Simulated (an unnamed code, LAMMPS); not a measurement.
# N in place of O at several sites of amorphous Al2O3 (175 atoms), part 2 of 3

Aim: make N in place of O at several sites of amorphous Al2O3 (175 atoms), relax each, and compare their energies.

unnamed code; Kohn-Sham DFT, PBE, PAW (set soft_2), plane waves.

The cell: 70 Al and 105 O. The quench rate of 50 K/ps is orders of magnitude faster than experiment. The starting topology of bonds comes from the classical model. The Brillouin zone is sampled at Γ only, in a cell whose shortest periodic width is 12 Å.

So far. Step 2 (Single point at the start): The r.m.s. force at the start is 1.1 eV/Å. Step 3 (Relaxation): The relaxation converged after 31 steps, 14.7 eV below its start, with a largest force component of 0.042 eV/Å.

### 4. Single point at the relaxed geometry

One more single point at the end of the walk gives the fuller output and checks the residual forces.

Input file input.yaml:

```yaml
crystal:
  lattice:
    - [12.179, 0.0, 0.0]
    - [0.0, 12.179, 0.0]
    - [0.0, 0.0, 12.179]
  atoms:
    - { symbol: Al, position: [0.14409, 0.64088, 0.52756] }
    - { symbol: Al, position: [0.33668, 0.00886, 0.86566] }
    - { symbol: Al, position: [0.2856, 0.39198, 0.92215] }
    - { symbol: Al, position: [0.37573, 0.9713, 0.64846] }
    - { symbol: Al, position: [0.98605, 0.3381, 0.98612] }
    - { symbol: Al, position: [0.83927, 0.12987, 0.31898] }
    [... 163 atom lines left out ...]
    - { symbol: O, position: [0.01731, 0.62534, 0.60924] }
    - { symbol: O, position: [0.58299, 0.52574, 0.84873] }
    - { symbol: O, position: [0.46006, 0.43564, 0.44288] }
    - { symbol: O, position: [0.7883, 0.40433, 0.87182] }
    - { symbol: O, position: [0.40083, 0.01811, 0.3409] }
    - { symbol: O, position: [0.70779, 0.38383, 0.4326] }
kpoints:
  mp_grid: { grid: [1, 1, 1] }
hamiltonian:
  xc: pbe
scf:
  occupations: { method: fixed }
output:
  forces: true
  stress: true
  populations: true
  dos:
    method: { smearing: { sigma: 0.15 } }
    de: 0.1
    projected: { site_lists: { Al: [Al], O: [O] } }
  eigenvalues: true
  write_density: true
  write_potential: true
  volumetric_format: npy
  elf: true
```

The run is started by

```console
dft run input.yaml --threads 4 --pin off --max-ram 8192MiB --backend cpu --events-out ev --progress --plain --runs-dir out
```

Numbers of over 12 decimals in the logs are rounded to 6 here.

What it wrote:

```text
[...]
Crystal: 175 atoms, lattice volume = 1806.487 Å³
Basis set: ecut = 420 eV, 35513 PW (Γ), exchange–correlation on 180×180×180 points (8 copies of the dense FFT grid, shifted against one another)
Bands: 595, of which v1, the nominal top of the filled ones, is band 420 counted from 1 (419 counted from 0)
Symmetry: 1 space group operations
[...]
k-points: 1
[...]
SCF iter   1: F=—  HF=-97442.065470 eV  |F-HF|=—  |Δ(HF+E_count)|=         —  Δρ=2.57e-3  dr2=1.39e-1  ethr=1.77e-3  ⟨swp⟩=5.0  Hψ=2141  notcnv=0  defer=171
[...]
SCF iter   9: F=-97442.065342 eV  HF=-97442.065342 eV  |F-HF|=1.09e-8  |Δ(HF+E_count)|=   4.60e-9  Δρ=1.41e-6  dr2=3.10e-8  ethr=1.19e-11  ⟨swp⟩=22.0  Hψ=5660  notcnv=0
SCF 1 converged in 9 iterations: F = -97442.065342 eV  dr2 = 3.10e-8
[...]
SCF converged after 9 iterations
Free energy (F): -97442.065342 eV
[...]
Internal energy: -97442.065342 eV  (E = F + TS)
E sigma→0 (E₀):  -97442.065342 eV
Fermi energy:    6.009975 eV
[...]
--- Forces (eV/Å), atoms counted from 1 ---
  atom   1  Al    -0.00400805    -0.00489076    -0.00176165
  atom   2  Al     0.00208502     0.00297392    -0.00476472
  atom   3  Al     0.01206339     0.01712625    -0.00443105
  atom   4  Al     0.00322046    -0.01538666    -0.00422850
  atom   5  Al    -0.00675541    -0.00785164     0.00343166
  atom   6  Al     0.01052073     0.01992014    -0.00084398
  atom   7  Al    -0.01251407    -0.00823498    -0.00075861
  atom   8  Al     0.00903563     0.01626828     0.02805085
  atom   9  Al     0.00182219    -0.00162487     0.00172179
  atom  10  Al    -0.00502968     0.03261626     0.03023062
  atom  11  Al    -0.02096329     0.01628422    -0.01488474
  atom  12  Al     0.00993649    -0.02217246    -0.00695062
  atom  13  Al     0.01921571     0.04219672    -0.00311276
  atom  14  Al    -0.00090049    -0.03041112    -0.00691683
[...]
atom 174  O      0.00180435    -0.00092355     0.00256172
  atom 175  O      0.00277187    -0.00717407    -0.00179516
  max |Σ_I F_I| component: 6.94e-5 eV/Å
--- Stress (GPa, compression-positive) ---
        8.347101      -0.933718       0.234079
       -0.933721       7.621225      -1.221644
        0.234084      -1.221639       8.738646
  P = ⅓ Tr σ = 8.2357 GPa (82.357 kbar)
--- Band table (eV) ---
[...]
--- Löwdin populations: 175 sites ---
  site symbol       q [e]
     0     Al      1.6632
     1     Al      1.6474
     2     Al      1.6071
[...]
174      O      6.8337
  spilling = 0.008400 (of n_electrons = 840.000000)
```

Run time: 55 s. Hardware: 4 threads of Arm Neoverse V2, shared host; peak memory 2.9 GiB.

The run gave:

```
free energy                                      : -97442.0653 eV
free energy per atom                             : -556.8118 eV/atom
SCF cycles                                       : 9
pressure                                         : 8.236 GPa
r.m.s. force component                           : 0.01005 eV/Å
longest force                                    : 0.04647 eV/Å
Fermi energy                                     : 6.01 eV
gap (highest filled to lowest empty level) : 3.692 eV
spilling of the projection                       : 0.0084
```

### 5. N on a site of O, site O118

The site has 2 bonded neighbours (Al2) at 1.75 Å on average, by cutoffs that count no bonds between two metal atoms or like ions. The change is made in the relaxed cell and the atoms are relaxed again, with spin allowed.

Input file input.yaml:

```yaml
crystal:
  lattice:
    - [12.179, 0.0, 0.0]
    - [0.0, 12.179, 0.0]
    - [0.0, 0.0, 12.179]
  atoms:
    [... atom lines 1 to 114 left out ...]
    - { symbol: O, position: [0.82836, 0.08073, 0.15669] }
    - { symbol: O, position: [0.75835, 0.25613, 0.25267] }
    - { symbol: O, position: [0.41849, 0.43965, 0.91426] }
    - { symbol: "N", position: [0.81149, 0.04922, 0.61287], spin: 0.6 }
    - { symbol: O, position: [0.6784, 0.86445, 0.62691] }
    - { symbol: O, position: [0.9034, 0.03191, 0.81615] }
    - { symbol: O, position: [0.57336, 0.52986, 0.05874] }
    [... atom lines 122 to 175 left out ...]
magnetization:
  spin_polarized: true
kpoints:
  mp_grid: { grid: [1, 1, 1] }
hamiltonian:
  xc: pbe
scf:
  occupations: { method: fermi_dirac, width: 0.025 }
  lower_state_search: "off"
output:
  forces: true
  eigenvalues: true
relax:
  f_tol: 0.05
  max_steps: 90
```

What it wrote:

```text
[...]
Crystal: 175 atoms, lattice volume = 1806.487 Å³
Basis set: ecut = 420 eV, 35513 PW (Γ), exchange–correlation on 180×180×180 points (8 copies of the dense FFT grid, shifted against one another)
Bands: 596, of which v1, the nominal top of the filled ones, is band 420 counted from 1 (419 counted from 0)
Symmetry: 1 space group operations
[...]
k-points: 1
[...]
Starting moments: Σ|m| = 1.8 μB on 3 of 175 sites
[...]
SCF iter   1: F=—  HF=-97350.777366 eV  |F-HF|=—  |Δ(HF+E_count)|=         —  Δρ=6.71e-2 (↑6.54e-2 ↓6.71e-2)  dr2=3.38e2  dr2_m=2.65e-1  M=0.002 μB ∫|m|=0.230 μB  β_m=0.30  ethr=3.10e-3  ⟨swp⟩=6.0  Hψ=5135  notcnv=0  defer=127
[...]
spin=Collinear: Resta preconditioning applied to the charge; magnetization (m = ρ↑ − ρ↓) channel mixes plain (no charge-response kernel on spin).
SCF iter   2: F=—  HF=-97274.328312 eV  |F-HF|=—  |Δ(HF+E_count)|=    7.64e1  Δρ=3.09e-2 (↑3.03e-2 ↓3.09e-2)  dr2=7.58e1  dr2_m=2.78e-1  M=1.000 μB ∫|m|=1.065 μB  β_m=0.30  ethr=3.10e-3  ⟨swp⟩=3.0  Hψ=2228  notcnv=0  defer=338
[...]
SCF iter   8: F=—  HF=-97255.574137 eV  |F-HF|=—  |Δ(HF+E_count)|=   1.88e-2  Δρ=8.89e-4 (↑8.60e-4 ↓8.89e-4)  dr2=1.67e-3  dr2_m=1.23e-2  M=1.000 μB ∫|m|=1.064 μB  β_m=0.30  ethr=8.85e-7  ⟨swp⟩=2.0  Hψ=1840  notcnv=0  defer=338
[...]
spin-set hold released at iteration 8 (site moments contracting): the magnetisation degrees of freedom join the quasi-Newton model from the next iteration; the mixer history was flushed
SCF iter   9: F=—  HF=-97255.581056 eV  |F-HF|=—  |Δ(HF+E_count)|=   6.92e-3  Δρ=6.80e-4 (↑6.50e-4 ↓6.80e-4)  dr2=1.05e-3  dr2_m=7.12e-3  M=1.000 μB ∫|m|=1.067 μB  β_m=0.65  ethr=1.99e-7  ⟨swp⟩=2.5  Hψ=1746  notcnv=0  defer=338
[...]
SCF iter  13: F=-97255.591191 eV  HF=-97255.591191 eV  |F-HF|=2.76e-7  |Δ(HF+E_count)|=   1.05e-5  Δρ=1.37e-5 (↑4.97e-6 ↓1.37e-5)  dr2=2.51e-6  dr2_m=9.65e-7  M=1.000 μB ∫|m|=1.083 μB  ethr=1.21e-9  ⟨swp⟩=2.5  Hψ=4299  notcnv=0
SCF 1 converged in 13 iterations: F = -97255.591191 eV  dr2 = 2.51e-6
[...]
relax step   1: F+E_penalty+E_count = -97255.59119078 eV  Δ(F+E_penalty+E_count) = +0.000e0 eV  max|allowed force component| = 2.312e0 eV/Å  Δτ_max = 0.0000 Å  (13 SCF iters, dr2 threshold 6.25e-5 eV, accepted)
[... from here on, the SCF cycles and remarks between the steps are left out ...]
relax step   2: F+E_penalty+E_count = -97255.72646626 eV  Δ(F+E_penalty+E_count) = -1.353e-1 eV  max|allowed force component| = 1.343e0 eV/Å  Δτ_max = 0.0377 Å  (6 SCF iters, dr2 threshold 1.00e-4 eV, accepted)
relax step   3: F+E_penalty+E_count = -97255.83272474 eV  Δ(F+E_penalty+E_count) = -1.063e-1 eV  max|allowed force component| = 3.262e-1 eV/Å  Δτ_max = 0.0670 Å  (6 SCF iters, dr2 threshold 1.00e-4 eV, accepted)
relax step   4: F+E_penalty+E_count = -97255.83470985 eV  Δ(F+E_penalty+E_count) = -1.985e-3 eV  max|allowed force component| = 4.869e-1 eV/Å  Δτ_max = 0.1785 Å  (8 SCF iters, dr2 threshold 6.65e-6 eV, accepted)
relax step   5: F+E_penalty+E_count = -97255.90784824 eV  Δ(F+E_penalty+E_count) = -7.314e-2 eV  max|allowed force component| = 1.178e-1 eV/Å  Δτ_max = 0.0615 Å  (7 SCF iters, dr2 threshold 1.48e-5 eV, accepted)
relax step   6: F+E_penalty+E_count = -97255.87436920 eV  Δ(F+E_penalty+E_count) = +3.348e-2 eV  max|allowed force component| = 3.387e-1 eV/Å  Δτ_max = 0.0934 Å  (10 SCF iters, rejected (line search))
relax step   7: F+E_penalty+E_count = -97255.91667408 eV  Δ(F+E_penalty+E_count) = -8.826e-3 eV  max|allowed force component| = 9.640e-2 eV/Å  Δτ_max = 0.0276 Å  (10 SCF iters, accepted)
relax step   8: F+E_penalty+E_count = -97255.91988064 eV  Δ(F+E_penalty+E_count) = -3.207e-3 eV  max|allowed force component| = 3.177e-2 eV/Å  Δτ_max = 0.0353 Å  (8 SCF iters, accepted)
SCF converged after 8 iterations
Magnetization: 1.0000 μB (420.0000 up, 419.0000 down)
Absolute magnetization: 1.0860 μB (∫|ρ↑−ρ↓|, with the PAW one-centre terms)
[...]
Per-site moments (μB) at R_I (Å): [(7.323828103428322e-8, 0.727018), (-2.5525888278047602e-6, 0.726114), (3.379866162210755e-8, 0.709777), (6.123411709439856e-6, 0.758541), (-1.1510905916337178e-6, 0.715508), [...]
Free energy (F): -97255.919881 eV
[...]
Internal energy: -97255.919881 eV  (E = F + TS)
E sigma→0 (E₀):  -97255.919881 eV
Fermi energy:    7.081983 eV
[...]
--- Forces (eV/Å), atoms counted from 1 ---
  atom   1  Al    -0.00195032     0.00973904    -0.00684687
  atom   2  Al    -0.00149348    -0.00177655     0.01577384
  atom   3  Al     0.00354648    -0.00511107     0.00370258
  atom   4  Al     0.00099225    -0.00262211    -0.00044543
  atom   5  Al    -0.00011987    -0.00808409     0.01464343
  atom   6  Al     0.00410437     0.00372617    -0.00473865
  atom   7  Al    -0.00597424     0.00441366     0.00755900
  atom   8  Al     0.01075748    -0.00005359    -0.02448253
  atom   9  Al     0.00073895     0.00148103    -0.01036098
  atom  10  Al     0.00340600    -0.00436115    -0.02238037
  atom  11  Al    -0.01716282    -0.02043225    -0.00104865
  atom  12  Al    -0.00043877    -0.00718963    -0.00403344
  atom  13  Al    -0.00363159     0.00217256     0.00303324
  atom  14  Al    -0.01004136     0.00632392     0.01797581
[...]
atom 174  O     -0.00019287     0.00294981     0.00264757
  atom 175  O     -0.00048654    -0.00241330     0.00816052
  max |Σ_I F_I| component: 9.65e-5 eV/Å
--- Band table (eV) ---
[...]
--- Relaxed structure (8 steps of the walk, 7 accepted, 0 SCFs on fresh bases) ---
  F+E_penalty+E_count = -97255.91988064 eV   max|allowed force component| = 3.177e-2 eV/Å
  atoms:
    - { symbol: Al, position: [0.143388, 0.641225, 0.527310] }
    - { symbol: Al, position: [0.336842, 0.00975239, 0.865824] }
    - { symbol: Al, position: [0.286019, 0.392492, 0.922502] }
    - { symbol: Al, position: [0.374090, 0.970918, 0.647309] }
[...]
- { symbol: O, position: [0.708619, 0.382951, 0.433035] }
```

It took 11 min on 4 threads; peak memory 5 GiB.

The relaxation converged after 8 steps, 0.329 eV below its start, with a largest force component of 0.032 eV/Å.

Local excerpt of 12 atoms (numbers count through the whole input) about the N atom, after relaxation; x, y, z are measured from there.

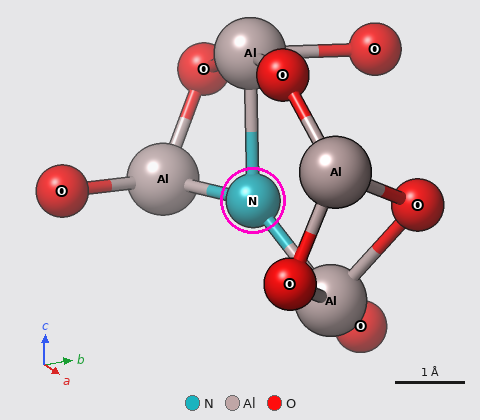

The atoms of the table, within 3.0 Å (arrows a, b, c point along x, y, z); some may hide others; the central atom is ringed.

```
atom      x      y      z  distance (Å)  bonds  moment (μB)
N118   0.00   0.00   0.00          0.00      3         0.56
Al52  -1.72  -0.60  -0.15          1.83      4         0.00
Al16   1.44   0.58  -1.15          1.94      6         0.00
Al51  -0.55   0.15   2.08          2.15      6         0.00
 O80  -2.30   0.32   1.25          2.64      3         0.02
O120   1.24  -0.23   2.36          2.68      3         0.01
O162   0.23   1.72  -2.08          2.71      3         0.03
 O85   2.26   1.53   0.46          2.77      4         0.00
O119  -1.58  -2.32  -0.07          2.81      3         0.02
O135  -0.13   1.99   2.05          2.86      4         0.01
O107   2.75  -0.78  -0.31          2.87      3         0.02
Al27   2.68  -0.06   1.30          2.98      5         0.00
```

The column of bonds counts only the pairs O-Al within 2.43 Å, Al-N within 2.25 Å; other neighbours, such as metal atoms beside each other in a compound, aren't counted, and periodic images can show an atom twice.

The largest move is 0.22 Å, by N118.

### 6. N on a site of O, site O100

The site has 4 bonded neighbours (Al4) at 2.02 Å on average. 

input.yaml, the sections that differ from step 5:

```yaml
crystal:
  lattice:
    - [12.179, 0.0, 0.0]
    - [0.0, 12.179, 0.0]
    - [0.0, 0.0, 12.179]
  atoms:
    [... atom lines 1 to 96 left out ...]
    - { symbol: O, position: [0.68571, 0.11887, 0.93698] }
    - { symbol: O, position: [0.44522, 0.27895, 0.70858] }
    - { symbol: O, position: [0.36814, 0.8695, 0.90051] }
    - { symbol: "N", position: [0.27823, 0.32702, 0.55834], spin: 0.6 }
    - { symbol: O, position: [0.39295, 0.79277, 0.31523] }
    - { symbol: O, position: [0.52521, 0.73151, 0.89656] }
    - { symbol: O, position: [0.7016, 0.75303, 0.01921] }
    [... atom lines 104 to 175 left out ...]
# magnetization, kpoints, hamiltonian, scf, output, relax: as in step 5
```

What it wrote:

```text
[...]
Crystal: 175 atoms, lattice volume = 1806.487 Å³
Basis set: ecut = 420 eV, 35513 PW (Γ), exchange–correlation on 180×180×180 points (8 copies of the dense FFT grid, shifted against one another)
Bands: 596, of which v1, the nominal top of the filled ones, is band 420 counted from 1 (419 counted from 0)
Symmetry: 1 space group operations
[...]
k-points: 1
[...]
Starting moments: Σ|m| = 3 μB on 5 of 175 sites
[...]
SCF iter   1: F=—  HF=-97350.509612 eV  |F-HF|=—  |Δ(HF+E_count)|=         —  Δρ=6.71e-2 (↑6.53e-2 ↓6.71e-2)  dr2=3.33e2  dr2_m=3.44e-1  M=0.008 μB ∫|m|=0.382 μB  β_m=0.30  ethr=3.10e-3  ⟨swp⟩=6.0  Hψ=5134  notcnv=0  defer=117
[...]
SCF iter   3: F=—  HF=-97257.565441 eV  |F-HF|=—  |Δ(HF+E_count)|=    1.69e1  Δρ=1.94e-2 (↑1.75e-2 ↓1.94e-2)  dr2=1.55e1  dr2_m=2.17e-1  M=0.997 μB ∫|m|=1.116 μB  β_m=0.30  ethr=3.10e-3  ⟨swp⟩=3.5  Hψ=1726  notcnv=0  defer=338
[...]
SCF iter   9: F=—  HF=-97255.596250 eV  |F-HF|=—  |Δ(HF+E_count)|=   8.23e-3  Δρ=1.91e-3 (↑9.92e-4 ↓1.91e-3)  dr2=1.15e-1  dr2_m=2.55e-2  M=1.000 μB ∫|m|=1.048 μB  β_m=0.30  ethr=3.21e-5  ⟨swp⟩=2.5  Hψ=1765  notcnv=0  defer=338
[...]
SCF iter  14: F=-97255.593109 eV  HF=-97255.593110 eV  |F-HF|=1.03e-6  |Δ(HF+E_count)|=   2.95e-5  Δρ=1.69e-5 (↑1.69e-5 ↓1.56e-5)  dr2=1.66e-5  dr2_m=4.24e-7  M=0.993 μB ∫|m|=1.077 μB  ethr=7.45e-9  ⟨swp⟩=15.0  Hψ=7142  notcnv=0
SCF 1 converged in 14 iterations: F = -97255.593109 eV  dr2 = 1.66e-5
[...]
relax step   1: F+E_penalty+E_count = -97255.59310853 eV  Δ(F+E_penalty+E_count) = +0.000e0 eV  max|allowed force component| = 1.268e0 eV/Å  Δτ_max = 0.0000 Å  (14 SCF iters, dr2 threshold 6.25e-5 eV, accepted)
[...]
relax step   2: F+E_penalty+E_count = -97255.72640738 eV  Δ(F+E_penalty+E_count) = -1.333e-1 eV  max|allowed force component| = 7.721e-1 eV/Å  Δτ_max = 0.0695 Å  (6 SCF iters, dr2 threshold 1.00e-4 eV, accepted)
[...]
relax step   3: F+E_penalty+E_count = -97255.82142093 eV  Δ(F+E_penalty+E_count) = -9.501e-2 eV  max|allowed force component| = 4.315e-1 eV/Å  Δτ_max = 0.1184 Å  (7 SCF iters, dr2 threshold 3.73e-5 eV, accepted)
[...]
relax step   4: F+E_penalty+E_count = -97255.53050567 eV  Δ(F+E_penalty+E_count) = +2.909e-1 eV  max|allowed force component| = 1.163e0 eV/Å  Δτ_max = 0.2000 Å  (7 SCF iters, dr2 threshold 5.82e-5 eV, rejected (line search))
[...]
relax step   5: F+E_penalty+E_count = -97255.87050238 eV  Δ(F+E_penalty+E_count) = -4.908e-2 eV  max|allowed force component| = 1.444e-1 eV/Å  Δτ_max = 0.0739 Å  (9 SCF iters, accepted)
[...]
relax step   6: F+E_penalty+E_count = -97255.84816978 eV  Δ(F+E_penalty+E_count) = +2.233e-2 eV  max|allowed force component| = 8.728e-1 eV/Å  Δτ_max = 0.0907 Å  (9 SCF iters, rejected (line search))
[...]
relax step   7: F+E_penalty+E_count = -97255.88095703 eV  Δ(F+E_penalty+E_count) = -1.045e-2 eV  max|allowed force component| = 3.683e-2 eV/Å  Δτ_max = 0.0400 Å  (8 SCF iters, accepted)
SCF converged after 8 iterations
Magnetization: 1.0000 μB (420.0000 up, 419.0000 down)
Absolute magnetization: 1.0911 μB (∫|ρ↑−ρ↓|, with the PAW one-centre terms)
[...]
Per-site moments (μB) at R_I (Å): [(-1.5236116372581238e-5, 0.726483), (-5.5197980594870074e-6, 0.724729), (-1.4640126056323497e-5, 0.711280), (-1.832959338780237e-5, 0.762505), (2.76958339568949e-6, 0.715343), [...]
Free energy (F): -97255.880957 eV
[...]
Internal energy: -97255.880957 eV  (E = F + TS)
E sigma→0 (E₀):  -97255.880957 eV
Fermi energy:    6.497812 eV
[...]
Σ components = -97255.880957   (vs F -97255.880957, Δ=0.00e0)
--- Forces (eV/Å), atoms counted from 1 ---
  atom   1  Al     0.00050365    -0.00068727    -0.00380883
  atom   2  Al    -0.00045421    -0.00364871     0.00291054
  atom   3  Al    -0.00465529    -0.00389067     0.00556929
  atom   4  Al     0.00115086    -0.00592729    -0.00323642
[...]
atom 175  O      0.00192852     0.00016565     0.00107986
  max |Σ_I F_I| component: 1.01e-4 eV/Å
--- Band table (eV) ---
[...]
--- Relaxed structure (7 steps of the walk, 5 accepted, 0 SCFs on fresh bases) ---
  F+E_penalty+E_count = -97255.88095703 eV   max|allowed force component| = 3.683e-2 eV/Å
  atoms:
    - { symbol: Al, position: [0.144459, 0.640915, 0.528217] }
    - { symbol: Al, position: [0.335541, 0.00931864, 0.864762] }
    - { symbol: Al, position: [0.285399, 0.392373, 0.923094] }
    - { symbol: Al, position: [0.374678, 0.972404, 0.648169] }
[...]
- { symbol: O, position: [0.708654, 0.383401, 0.433208] }
```

The job ended after 11 min (4 threads; peak memory 5 GiB; 45 min of CPU time).

The relaxation converged after 7 steps, 0.288 eV below its start, with a largest force component of 0.037 eV/Å.

### 7. N on a site of O, site O128

The site has 3 bonded neighbours (Al3) at 1.82 Å on average. 

Input and log are left out; they have the form of those shown for this kind of step.

The job ended after 6.6 min (4 threads of Arm Neoverse V2, shared host; peak memory 5 GiB; 26 min of CPU time).

The relaxation converged after 4 steps, 0.142 eV below its start, with a largest force component of 0.049 eV/Å.

A closer look about the N atom, after relaxation: 10 atoms, nearest first, numbered in the order of the input, with positions taken from that point.

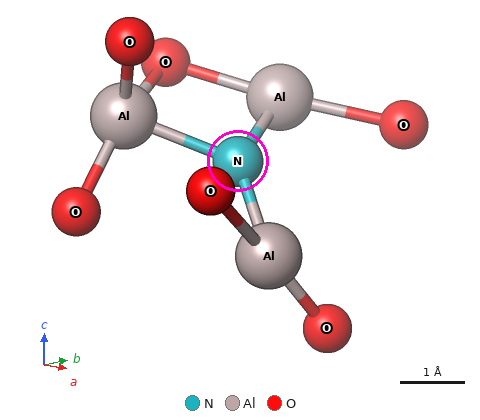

The atoms of the table, within 3.0 Å (arrows a, b, c point along x, y, z); some may hide others; the central atom is ringed.

```
atom      x      y      z  distance (Å)  bonds  moment (μB)
N128   0.00   0.00   0.00          0.00      3         0.52
Al44   1.17  -0.45  -1.32          1.82      5         0.00
Al19  -0.66   1.56   0.76          1.85      5         0.00
Al35  -1.39  -1.17   0.70          1.95      5         0.00
O115  -2.14   0.48   1.26          2.53      4         0.01
O163   1.63  -2.18   0.00          2.72      4         0.04
O129  -1.22  -2.39  -0.67          2.76      4         0.00
 O83  -0.49  -1.91   2.10          2.88      3         0.02
O122   0.84   2.84   0.35          2.98      3         0.00
 O95   1.27   0.74  -2.62          3.00      3         0.01
```

The column of bonds counts only the pairs O-Al within 2.48 Å, Al-N within 2.33 Å; other neighbours, such as metal atoms beside each other in a compound, aren't counted, and periodic images can show an atom twice.

The largest move is 0.08 Å, by Al44.

(Continued in part 3 of 3.)

[Logs are printed without paths, hosts, clocks, repeated set-up lines and the standing remarks that a program may print on its own settings, such as how far it seeks lower states.]

[Hosts, paths, dates, database ids (printed as entryN), source tags and the programs' standing remarks are cut or masked in the printed files.]
